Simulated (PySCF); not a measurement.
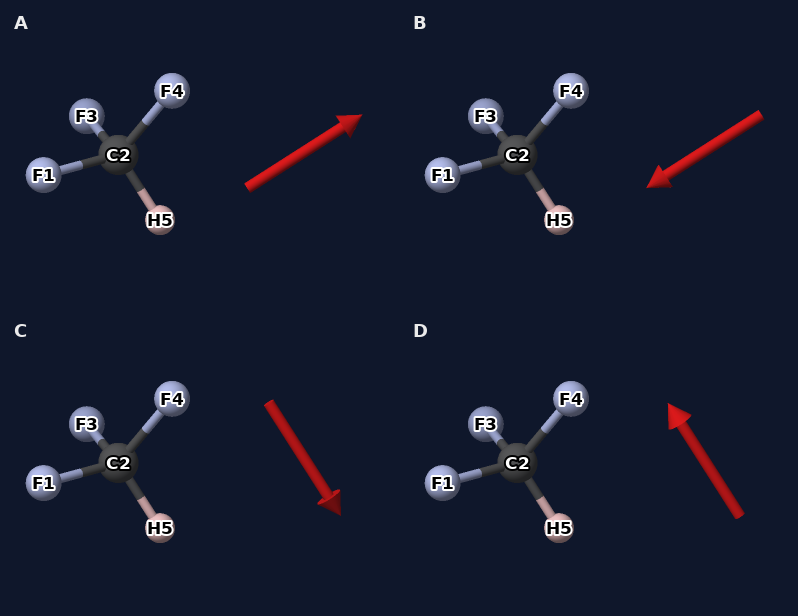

The same molecule four times, each with an arrow. The computed structure is the end point of a GFN2-xTB optimisation. No frequency run is at hand to confirm it as a minimum. Properties computed with CAM-B3LYP/def2-SVPD, gas phase (PySCF 2.14.0).

Which arrow points along the dipole moment, from the negative to the positive end?

Answer. C. The dipole moment is 1.67 D; it points from the side of F1, F3, F4 to the side of H5 (the outermost atoms at the two ends).

The TDDFT CAM-B3LYP/def2-SVPD run behind this (5 atoms in its input) took 4.8 s (wall time) on one thread (processor not recorded).
